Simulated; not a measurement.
## λ, α²F and ρ(T) of TiInPt in the AlB2 type

Question: is the lattice of TiInPt in the AlB2 type stable, and if so, what are its coupling constant and resistivity?

Main program and level: unnamed code; DFT PBE, scalar-relativistic, plane waves, PAW; PAW set soft_1.

The structure was built from a prototype and need not be the compound's stable phase.

## (1) The starting structure

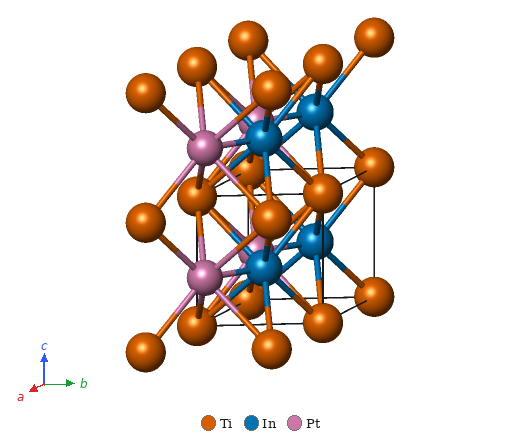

Start, viewed slightly off an axis; titanium orange, indium blue, platinum pink. 2×1×2 cells are drawn. Some periodic images of atoms are drawn too.

## (2) Rough relaxation

The start is far from rest, so a relaxation with loose thresholds does the first part.

input.yaml

```yaml
crystal:
  lattice:
    - [4.01404, 0.0, 0.0]
    - [-2.00702, 3.47626, 0.0]
    - [0.0, 0.0, 4.21475]
  atoms:
    - { symbol: Ti, position: [0.0, 0.0, 0.0] }
    - { symbol: In, position: [0.33333333, 0.66666667, 0.5] }
    - { symbol: Pt, position: [0.66666667, 0.33333333, 0.5] }
kpoints:
  mp_grid: { grid: [6, 6, 6] }
hamiltonian:
  xc: pbe
  pseudopotentials: { kind: paw, paw: { folder: soft_1 } }
scf:
  occupations: { method: gaussian, width: 0.1 }
output:
  forces: true
  stress: true
  eigenvalues: true
relax:
  adjacent_minimum: "off"
  f_tol: 0.05
  max_steps: 80
  cell: { stress_tol: 0.5 }
```

Launch:

```console
$ dft run input.yaml --threads 4 --pin off --max-ram 12288MiB --backend cpu --events-out ev --progress --plain --runs-dir out
```

Numbers of over 12 decimals in the logs are rounded to 6 here.

The log of the run:

```text
The last accepted step is kept in <dir> (removed where the run ends without a failure and the disk answers)
Engine: dft, aarch64-unknown-linux-gnu
Pseudopotentials: kind: paw
Pseudopotential: Ti, paw, valence charge 12, recommended cutoff 420 eV (normal), soft_1/Ti.paw
Pseudopotential: In, paw, valence charge 13, recommended cutoff 420 eV (normal), soft_1/In.paw
Pseudopotential: Pt, paw, valence charge 18, recommended cutoff 420 eV (normal), soft_1/Pt.paw
Functional definition: PBE
  parameter kappa = 0.804
  parameter beta = 0.066725
  exchange = pbe_x(kappa = kappa, mu = beta*pi^2/3)
  correlation = pbe_c(beta = beta)
Crystal: 3 atoms, lattice volume = 58.812 Å³
Basis set: ecut = 420 eV, 1167 PW (Γ), exchange–correlation on 54×54×60 points (8 copies of the dense FFT grid, shifted against one another)
Bands: 26, of which v1, the nominal top of the filled ones, is band 22 counted from 1 (21 counted from 0)
Symmetry: 12 space group operations
Space group: P-6m2 (ITA 187), of the structure as read, at distance tolerance 3.9e-5 Å
k-points: 28 of 216 (time reversal used)
Non-local potential: Ti, projectors of the file, l = 0: 3, l = 1: 2, l = 2: 3, l = 3: 1
Non-local potential: In, projectors of the file, l = 0: 2, l = 1: 2, l = 2: 2, l = 3: 1
Non-local potential: Pt, projectors of the file, l = 0: 3, l = 1: 2, l = 2: 2, l = 3: 1
PAW form: soft (Blöchl's): semilocal exchange-correlation on the pseudo side does not see the compensation charge
PAW one-centre angular grid: Ti, 590 points (default); XC on 64 Gauss nodes
PAW one-centre angular grid: In, 590 points (default); XC on 64 Gauss nodes
PAW one-centre angular grid: Pt, 590 points (default); XC on 64 Gauss nodes
Initial density: superposition of atomic densities (chi_scale 0.1, normalization cell, long waves kept (reshape's long-wave potential 0.00 eV rms))
Initial wavefunctions: pseudopotential atomic-orbital guess
Functional: x = pbe(κ = 0.804, μ = 0.219515), c = pbe(β = 0.066725)
SCF iter   1: F=—  HF=-20623.979031 eV  |F-HF|=—  |Δ(HF+E_count)|=         —  Δρ=2.19e-1  dr2=5.63e1  ethr=3.10e-3  ⟨swp⟩=5.4  Hψ=2668  notcnv=0
preconditioner: auto → Kerker (q_TF=auto, 2.590 Å⁻¹)  [metal: Δε(μ)=0.002 eV  Ē_g=7.808 eV  σ=0.100 eV  W_gap=0.01  n_scr=20 (ndim 8)  ℏωp=25.2 eV  f_vac=0.000  D(μ)=8.86/eV (n_scr^D=144)]
SCF iter   2: F=—  HF=-20621.704048 eV  |F-HF|=—  |Δ(HF+E_count)|=    2.27e0  Δρ=1.20e-1  dr2=1.72e1  ethr=3.10e-3  ⟨swp⟩=2.0  Hψ=1259  notcnv=0
SCF iter   3: F=—  HF=-20620.604222 eV  |F-HF|=—  |Δ(HF+E_count)|=    1.10e0  Δρ=4.14e-2  dr2=2.24e0  ethr=3.10e-3  ⟨swp⟩=2.0  Hψ=1092  notcnv=0
SCF iter   4: F=—  HF=-20620.427340 eV  |F-HF|=—  |Δ(HF+E_count)|=   1.77e-1  Δρ=1.63e-2  dr2=3.70e-1  ethr=3.10e-3  ⟨swp⟩=2.1  Hψ=1045  notcnv=0
SCF iter   5: F=—  HF=-20620.389836 eV  |F-HF|=—  |Δ(HF+E_count)|=   3.75e-2  Δρ=5.07e-3  dr2=3.55e-2  ethr=8.62e-4  ⟨swp⟩=2.0  Hψ=857  notcnv=0  defer=1
SCF iter   6: F=—  HF=-20620.385948 eV  |F-HF|=—  |Δ(HF+E_count)|=   3.89e-3  Δρ=9.85e-4  dr2=1.26e-3  ethr=8.25e-5  ⟨swp⟩=1.2  Hψ=848  notcnv=0  defer=1
SCF iter   7: F=—  HF=-20620.385846 eV  |F-HF|=—  |Δ(HF+E_count)|=   1.02e-4  Δρ=3.05e-4  dr2=7.43e-5  ethr=2.93e-6  ⟨swp⟩=1.9  Hψ=933  notcnv=0  defer=1
SCF iter   8: F=—  HF=-20620.385822 eV  |F-HF|=—  |Δ(HF+E_count)|=   2.38e-5  Δρ=7.97e-5  dr2=6.20e-6  ethr=1.73e-7  ⟨swp⟩=1.8  Hψ=796  notcnv=0  defer=1
SCF iter   9: F=—  HF=-20620.385821 eV  |F-HF|=—  |Δ(HF+E_count)|=   3.64e-7  Δρ=2.51e-5  dr2=5.11e-7  ethr=1.44e-8  ⟨swp⟩=2.1  Hψ=905  notcnv=0  defer=1
SCF iter  10: F=-20620.385821 eV  HF=-20620.385821 eV  |F-HF|=5.84e-8  |Δ(HF+E_count)|=   5.46e-9  Δρ=8.99e-6  dr2=7.09e-8  ethr=2.33e-10  ⟨swp⟩=5.1  Hψ=2873  notcnv=0
SCF 1 converged in 10 iterations: F = -20620.385821 eV  dr2 = 7.09e-8
  greatest PAW one-centre occupation: 1.000 electrons in one spin orbital (limit 2), on the Pt atom at site 2 (counted from 0), in its partial waves of l = 0
relax step   1: F+E_penalty+E_count = -20620.38582133 eV  Δ(F+E_penalty+E_count) = +0.000e0 eV  max|allowed force component| = 4.318e-17 eV/Å  Δτ_max = 0.0000 Å  P = +24.397 GPa  Ω = 58.812 Å³  (10 SCF iters, dr2 threshold 1.00e-7 eV, accepted)
Crystal: 3 atoms, lattice volume = 63.323 Å³
Basis set: ecut = 420 eV, 1219 PW (Γ), exchange–correlation on 54×54×60 points (8 copies of the dense FFT grid, shifted against one another)
Initial density: handed on by an earlier stage of this run
Initial wavefunctions: those handed on with the density
iter 1 solved again at ethr=1.11e-4 eV; its pass at ethr=3.10e-3 eV (dr2=4.76e-2 eV) is discarded
SCF iter   1: F=—  HF=-20621.502950 eV  |F-HF|=—  |Δ(HF+E_count)|=         —  Δρ=6.85e-3  dr2=4.75e-2  ethr=1.11e-4  ⟨swp⟩=1.0  Hψ=4141  notcnv=0
preconditioner: auto → Kerker (q_TF=auto, 2.558 Å⁻¹)  [metal: Δε(μ)=0.015 eV  Ē_g=8.377 eV  σ=0.100 eV  W_gap=0.09  n_scr=20 (ndim 8)  ℏωp=24.2 eV  f_vac=0.000  D(μ)=8.12/eV (n_scr^D=132)]
SCF iter   2: F=—  HF=-20621.501107 eV  |F-HF|=—  |Δ(HF+E_count)|=   1.84e-3  Δρ=3.72e-3  dr2=1.30e-2  ethr=1.10e-4  ⟨swp⟩=1.1  Hψ=730  notcnv=0
SCF iter   3: F=—  HF=-20621.500574 eV  |F-HF|=—  |Δ(HF+E_count)|=   5.33e-4  Δρ=6.04e-4  dr2=3.00e-4  ethr=3.02e-5  ⟨swp⟩=1.8  Hψ=833  notcnv=0
SCF iter   4: F=—  HF=-20621.500545 eV  |F-HF|=—  |Δ(HF+E_count)|=   2.84e-5  Δρ=1.57e-4  dr2=2.04e-5  ethr=6.97e-7  ⟨swp⟩=2.0  Hψ=952  notcnv=0
SCF iter   5: F=—  HF=-20621.500545 eV  |F-HF|=—  |Δ(HF+E_count)|=   3.13e-7  Δρ=5.65e-5  dr2=1.77e-6  ethr=4.75e-8  ⟨swp⟩=2.0  Hψ=1108  notcnv=0
SCF iter   6: F=-20621.500544 eV  HF=-20621.500545 eV  |F-HF|=8.84e-8  |Δ(HF+E_count)|=   4.64e-7  Δρ=1.71e-5  dr2=2.95e-7  ethr=6.98e-10  ⟨swp⟩=5.3  Hψ=3162  notcnv=0
SCF 2 converged in 6 iterations: F = -20621.500544 eV  dr2 = 2.95e-7
relax step   2: F+E_penalty+E_count = -20621.50054447 eV  Δ(F+E_penalty+E_count) = -1.115e0 eV  max|allowed force component| = 3.146e-16 eV/Å  Δτ_max = 0.0000 Å  P = +5.885 GPa  Ω = 63.323 Å³  energy of the carried Pulay correction = -1.314e-3 eV  (6 SCF iters, dr2 threshold 3.00e-7 eV, accepted)
Crystal: 3 atoms, lattice volume = 63.030 Å³
Basis set: ecut = 420 eV, 1207 PW (Γ), exchange–correlation on 54×54×60 points (8 copies of the dense FFT grid, shifted against one another)
iter 1 solved again at ethr=9.18e-5 eV; its pass at ethr=3.10e-3 eV (dr2=3.95e-2 eV) is discarded
SCF iter   1: F=—  HF=-20622.055616 eV  |F-HF|=—  |Δ(HF+E_count)|=         —  Δρ=6.67e-3  dr2=3.83e-2  ethr=9.18e-5  ⟨swp⟩=1.3  Hψ=4053  notcnv=0
[...]
[... from here on, the SCF cycles and remarks between the steps are left out ...]
relax step   4: F+E_penalty+E_count = -20622.50893256 eV  Δ(F+E_penalty+E_count) = -4.582e-1 eV  max|allowed force component| = 1.049e-16 eV/Å  Δτ_max = 0.0000 Å  P = -1.386 GPa  Ω = 61.594 Å³  energy of the carried Pulay correction = -8.295e-4 eV  (6 SCF iters, dr2 threshold 3.00e-7 eV, accepted)
relax step   5: F+E_penalty+E_count = -20622.88792702 eV  Δ(F+E_penalty+E_count) = -3.790e-1 eV  max|allowed force component| = 1.018e-16 eV/Å  Δτ_max = 0.0000 Å  P = -1.911 GPa  Ω = 59.529 Å³  energy of the carried Pulay correction = -2.274e-4 eV  (6 SCF iters, dr2 threshold 3.00e-7 eV, accepted)
relax step   6: F+E_penalty+E_count = -20623.19309725 eV  Δ(F+E_penalty+E_count) = -3.052e-1 eV  max|allowed force component| = 1.049e-16 eV/Å  Δτ_max = 0.0000 Å  P = -1.078 GPa  Ω = 57.083 Å³  energy of the carried Pulay correction = +5.141e-4 eV  (7 SCF iters, dr2 threshold 3.00e-7 eV, accepted)
relax step   7: F+E_penalty+E_count = -20623.41811174 eV  Δ(F+E_penalty+E_count) = -2.250e-1 eV  max|allowed force component| = 1.164e-16 eV/Å  Δτ_max = 0.0000 Å  P = +0.416 GPa  Ω = 54.592 Å³  energy of the carried Pulay correction = +1.302e-3 eV  (8 SCF iters, dr2 threshold 3.00e-7 eV, accepted)
relax step   8: F+E_penalty+E_count = -20623.57469128 eV  Δ(F+E_penalty+E_count) = -1.566e-1 eV  max|allowed force component| = 1.103e-16 eV/Å  Δτ_max = 0.0000 Å  P = +2.661 GPa  Ω = 52.296 Å³  energy of the carried Pulay correction = +2.060e-3 eV  (6 SCF iters, dr2 threshold 3.00e-7 eV, accepted)
relax step   9: F+E_penalty+E_count = -20623.58280430 eV  Δ(F+E_penalty+E_count) = -8.113e-3 eV  max|allowed force component| = 2.143e-16 eV/Å  Δτ_max = 0.0000 Å  P = +1.277 GPa  Ω = 52.437 Å³  energy of the carried Pulay correction = +2.012e-3 eV  (6 SCF iters, dr2 threshold 3.00e-7 eV, accepted)
relax step  10: F+E_penalty+E_count = -20623.59034609 eV  Δ(F+E_penalty+E_count) = -7.542e-3 eV  max|allowed force component| = 2.082e-16 eV/Å  Δτ_max = 0.0000 Å  P = -0.177 GPa  Ω = 53.053 Å³  energy of the carried Pulay correction = +1.805e-3 eV  (6 SCF iters, dr2 threshold 3.00e-7 eV, accepted)
relax step  11: F+E_penalty+E_count = -20623.60465056 eV  Δ(F+E_penalty+E_count) = -1.430e-2 eV  max|allowed force component| = 2.051e-16 eV/Å  Δτ_max = 0.0000 Å  P = +0.419 GPa  Ω = 53.053 Å³  stress off target by 6.38e-1 GPa  SCF on the basis re-selected at this cell (its energy is not comparable with the rows above)  (6 SCF iters)
relax step  12: F+E_penalty+E_count = -20623.60497361 eV  Δ(F+E_penalty+E_count) = -3.231e-4 eV  max|allowed force component| = 3.585e-16 eV/Å  Δτ_max = 0.0000 Å  P = -0.014 GPa  Ω = 53.198 Å³  energy of the carried Pulay correction = -4.824e-5 eV  (6 SCF iters, dr2 threshold 3.00e-7 eV, accepted)
iter 1 solved again at ethr=1.39e-8 eV; its pass at ethr=3.10e-3 eV (dr2=5.96e-6 eV) is discarded
SCF iter   1: F=—  HF=-20623.604967 eV  |F-HF|=—  |Δ(HF+E_count)|=         —  Δρ=1.83e-4  dr2=3.68e-7  ethr=1.39e-8  ⟨swp⟩=4.2  Hψ=4863  notcnv=0
preconditioner: auto → none  [metal: Δε(μ)=0.051 eV  Ē_g=9.054 eV  σ=0.100 eV  W_gap=0.26  n_scr=8 (ndim 8)  ℏωp=26.5 eV  f_vac=0.000  D(μ)=3.78/eV (n_scr^D=44)]
SCF iter   2: F=—  HF=-20623.605007 eV  |F-HF|=—  |Δ(HF+E_count)|=   4.00e-5  Δρ=9.13e-5  dr2=9.19e-8  ethr=8.57e-10  ⟨swp⟩=1.3  Hψ=737  notcnv=0
iter 3 did not close the SCF: its close was put off for the readings that it lacked (scf_convergence_deferred on its scf_iter line)
SCF iter   3: F=-20623.605021 eV  HF=-20623.605021 eV  |F-HF|=1.12e-9  |Δ(HF+E_count)|=   1.39e-5  Δρ=1.60e-6  dr2=1.73e-9  ethr=2.14e-10  ⟨swp⟩=1.0  Hψ=728  notcnv=0
iter 4 did not close the SCF: its close was put off for the readings that it lacked (scf_convergence_deferred on its scf_iter line)
SCF iter   4: F=-20623.605021 eV  HF=-20623.605021 eV  |F-HF|=1.82e-11  |Δ(HF+E_count)|=  3.64e-12  Δρ=2.40e-7  dr2=1.09e-11  ethr=4.03e-12  ⟨swp⟩=2.0  Hψ=1097  notcnv=0
iter 5 did not close the SCF: its close was put off for the readings that it lacked (scf_convergence_deferred on its scf_iter line)
SCF iter   5: F=-20623.605021 eV  HF=-20623.605021 eV  |F-HF|=7.28e-12  |Δ(HF+E_count)|=  1.46e-11  Δρ=7.20e-8  dr2=1.06e-12  ethr=1.00e-12  ⟨swp⟩=1.0  Hψ=728  notcnv=0
iter 6 did not close the SCF: its close was put off for the readings that it lacked (scf_convergence_deferred on its scf_iter line)
SCF iter   6: F=-20623.605021 eV  HF=-20623.605021 eV  |F-HF|=0.00e0  |Δ(HF+E_count)|=  3.64e-12  Δρ=1.91e-8  dr2=1.11e-13  ethr=1.00e-12  ⟨swp⟩=1.0  Hψ=728  notcnv=0
SCF iter   7: F=-20623.605021 eV  HF=-20623.605021 eV  |F-HF|=3.64e-12  |Δ(HF+E_count)|=    0.00e0  Δρ=4.05e-9  dr2=4.82e-15  ethr=1.00e-12  ⟨swp⟩=1.0  Hψ=1568  notcnv=0
SCF 13 converged in 7 iterations: F = -20623.605021 eV  dr2 = 4.82e-15
relax step  13: F+E_penalty+E_count = -20623.60502065 eV  Δ(F+E_penalty+E_count) = -4.704e-5 eV  max|allowed force component| = 3.454e-16 eV/Å  Δτ_max = 0.0000 Å  P = -0.015 GPa  Ω = 53.198 Å³  stress off target by 1.72e-2 GPa  SCF on the basis re-selected at this cell (its energy is not comparable with the rows above)  (7 SCF iters)
basis re-selected at this cell: Δ(F+E_penalty+E_count) = -4.704e-5 eV, ΔP = -0.001 GPa vs the last step (what re-selecting the basis moved, of the pressure what is left beyond the Pulay correction that the steps carried, after the strain that the cell walked since its last selection, with what the two solves' SCF thresholds leave and, on support functions, any second-order correction that the steps lacked; it is no m [...]
SCF converged after 7 iterations
Free energy (F): -20623.605021 eV
Harris-Foulkes:  -20623.605021 eV  (|F-HF|=3.64e-12)
Internal energy: -20623.586136 eV  (E = F + TS)
E sigma→0 (E₀):  -20623.595578 eV
Entropy (-TS):   -0.018884 eV (-6.295 meV/atom)
Fermi energy:    16.380082 eV
--- Per-component energies (eV) ---
  E_band       = -329.775020
  E_kinetic    = 1096.495030
  E_local      = -3468.755870  (includes V_loc(G=0)·N_el)
  E_nonlocal   = 590.194698
  E_hartree    = 1364.007738
  E_xc         = -492.683914
  E_vxc        = -507.975950  (∫ρ·V_xc dr)
  E_paw        = -14734.724905  (= ΣΔE_a)
  E_vpaw       = -767.749551  (= ΣTr[D̂ρ^β])
  E_aug_tail   = 0.001144  (compensation charges beyond the density's cutoff)
  E_ewald      = -4978.120057
  E_smearing   = -0.018884  (= −TS)
  E_closure    = -0.000000  (closes the sum)
  Σ components = -20623.605021   (vs F -20623.605021, Δ=0.00e0)
--- Forces (eV/Å), atoms counted from 1 ---
  atom   1  Ti     0.00000000     0.00000000     0.00000000
  atom   2  In     0.00000000    -0.00000000     0.00000000
  atom   3  Pt     0.00000000     0.00000000     0.00000000
  max |Σ_I F_I| component: 2.96e-16 eV/Å
--- Stress (GPa, compression-positive) ---
       -0.013333      -0.000000       0.000000
        0.000000      -0.013333       0.000000
        0.000000       0.000000      -0.017227
  P = ⅓ Tr σ = -0.0146 GPa (-0.146 kbar)
--- Band table (eV; the first three rows and the last of 28) ---
  k-point 0: bands = [... 18 lower, 14.3255, 15.1313, 15.1313, 15.4065, 18.3242, 18.3242, 18.3568, 20.5162]
  k-point 1: bands = [... 18 lower, 13.4509, 15.9356, 15.9356, 15.9731, 17.7933, 17.7933, 18.5577, 21.3432]
  k-point 2: bands = [... 18 lower, 13.1707, 16.6422, 16.8434, 16.8434, 17.3140, 17.3140, 19.0661, 19.9217]
  k-point 27: bands = [... 18 lower, 13.7321, 14.9896, 16.0690, 16.1355, 16.5639, 18.4082, 18.4504, 18.7443]
--- Relaxed structure (11 steps of the walk, 11 accepted, 2 SCFs on fresh bases) ---
  F+E_penalty+E_count = -20623.60502065 eV   max|allowed force component| = 3.454e-16 eV/Å   (the final SCF, on the basis selected at the relaxed cell)
  cell:  # Å, volume = 53.1980 Å³
    - [4.619479, 0, 0.0]
    - [-2.309740, 4.000586, 0.0]
    - [0.0, 0.0, 2.878584]
  atoms:
    - { symbol: Ti, position: [0, 0, 0.0] }
    - { symbol: In, position: [0.333333, 0.666667, 0.500000] }
    - { symbol: Pt, position: [0.666667, 0.333333, 0.500000] }
```

Elapsed: 14 s, on 4 threads of Arm Neoverse V2, shared host; peak memory 0.42 GiB.

The steps of the relaxation:

| step | energy less that of the first step (eV) | largest force component (eV/Å) | pressure (GPa) | volume (Å³) |
| --- | --- | --- | --- | --- |
| 1 | 0.0000 | 0.0000 | 24.40 | 58.81 |
| 2 | -1.1147 | 0.0000 | 5.88 | 63.32 |
| 3 | -1.6649 | 0.0000 | 0.93 | 63.03 |
| 4 | -2.1231 | 0.0000 | -1.39 | 61.59 |
| 5 | -2.5021 | 0.0000 | -1.91 | 59.53 |
| 6 | -2.8073 | 0.0000 | -1.08 | 57.08 |
| 7 | -3.0323 | 0.0000 | 0.42 | 54.59 |
| 8 | -3.1889 | 0.0000 | 2.66 | 52.30 |
| 9 | -3.1970 | 0.0000 | 1.28 | 52.44 |
| 10 | -3.2045 | 0.0000 | -0.18 | 53.05 |
| 11* | -3.2188 | 0.0000 | 0.42 | 53.05 |
| 12 | -3.2192 | 0.0000 | -0.01 | 53.20 |
| 13* | -3.2192 | 0.0000 | -0.01 | 53.20 |

Relaxation steps marked * repeat the geometry before them on a plane-wave basis chosen anew for their cell, so energy and pressure can jump there.

The run keeps the 12 symmetry operations that it works with, so distortions that break them were not tested.

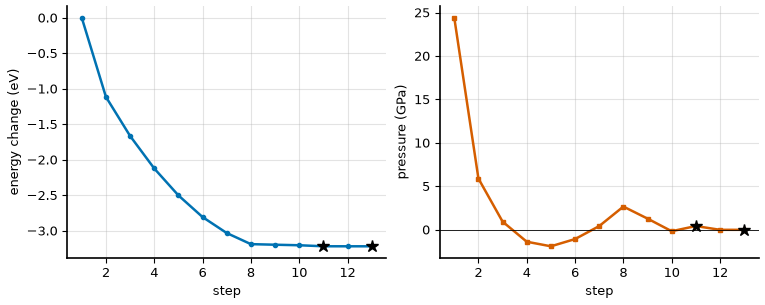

Energy and pressure along the relaxation. Stars mark steps on a basis chosen anew.

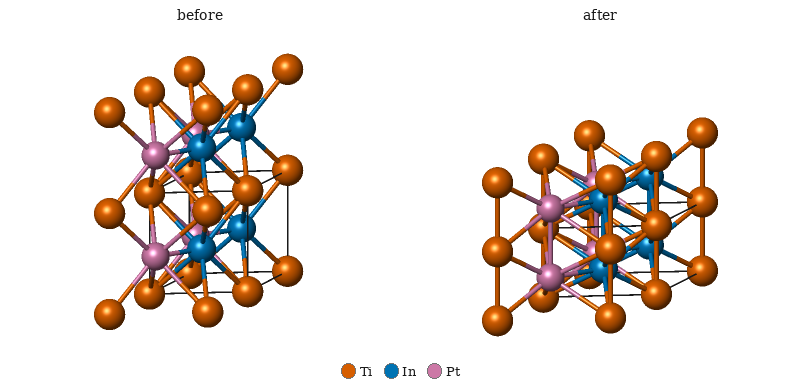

The structure before and after the relaxation, drawn at the same scale.

| cell as run | before | after | change |
| --- | --- | --- | --- |
| a (Å) | 4.014 | 4.619 | +15.1 % |
| b (Å) | 4.014 | 4.619 | +15.1 % |
| c (Å) | 4.215 | 2.879 | -31.7 % |
| volume (Å³/atom) | 19.60 | 17.73 | -9.5 % |

Final coordinates:

```xyz
3
Lattice="4.6195 0.0000 0.0000 -2.3097 4.0006 0.0000 0.0000 0.0000 2.8786" Properties=species:S:1:pos:R:3 pbc="T T T"
Ti    0.0000    0.0000    0.0000
In    0.0000    2.6671    1.4393
Pt    2.3097    1.3335    1.4393
```

This step gave:

- pressure: -0.01463 GPa
- volume per atom: 17.73 Å³/atom
- metallic on mesh: yes
- gap on the k-mesh: 0 eV

The largest force is now zero by symmetry and the largest stress component 0.017 GPa.

## (3) Relaxation

Lattice constant and positions set the bands and the force constants, so the cell is relaxed first.

input.yaml, the sections that differ from step 2:

```yaml
crystal:
  lattice:
    - [4.6194792441, 0.0, 0.0]
    - [-2.309739622, 4.0005863776, 0.0]
    - [0.0, 0.0, 2.8785844116]
  atoms:
    - { symbol: Ti, position: [0.0, 0.0, 0.0] }
    - { symbol: In, position: [0.3333333333, 0.6666666667, 0.5] }
    - { symbol: Pt, position: [0.6666666667, 0.3333333333, 0.5] }
kpoints:
  mp_grid: { grid: [9, 9, 10] }
relax:
  adjacent_minimum: "off"
  f_tol: 0.005
  max_steps: 80
  cell: { stress_tol: 0.05 }
# hamiltonian, scf, output: as in step 2
```

The log of the run:

```text
[the first part of the log is left out]
  E_vxc        = -508.056456  (∫ρ·V_xc dr)
  E_paw        = -14734.712706  (= ΣΔE_a)
  E_vpaw       = -767.747684  (= ΣTr[D̂ρ^β])
  E_aug_tail   = 0.001149  (compensation charges beyond the density's cutoff)
  E_ewald      = -4981.177847
  E_smearing   = -0.008240  (= −TS)
  E_closure    = 0.000000  (closes the sum)
  Σ components = -20623.661480   (vs F -20623.661480, Δ=0.00e0)
[...]
--- Stress (GPa, compression-positive) ---
       -0.000301       0.000000       0.000000
        0.000000      -0.000301       0.000000
        0.000000       0.000000      -0.005455
  P = ⅓ Tr σ = -0.0020 GPa (-0.020 kbar)
--- Band table (eV; the first three rows and the last of 72) ---
[...]
--- Relaxed structure (3 steps of the walk, 2 accepted, 1 SCFs on fresh bases) ---
[...]
cell:  # Å, volume = 53.0992 Å³
    - [4.615907, -2.8845240440160367e-11, 0.0]
    - [-2.307954, 3.997493, 0.0]
    - [0.0, 0.0, 2.877686]
  atoms:
    - { symbol: Ti, position: [0, 0, 0.0] }
    - { symbol: In, position: [0.333333, 0.666667, 0.5] }
    - { symbol: Pt, position: [0.666667, 0.333333, 0.5] }
```

Run time: 9.9 s. Hardware: 4 threads; peak memory 0.47 GiB.

Little changed from the start: no atom moved by 0.005 Å and no cell edge by 0.1 %.

This step gave:

```yaml
pressure: -0.002019 GPa
volume_per_atom: 17.70 Å³/atom
```

The largest force is now zero by symmetry and the largest stress component 0.0055 GPa.

[end of part 1 of 3]

[Logs are printed without paths, hosts, clocks, repeated set-up lines and the standing remarks that a program may print on its own settings, such as how far it seeks lower states.]

[Hosts, paths, dates, database ids (printed as entryN), source tags and the programs' standing remarks are cut or masked in the printed files.]
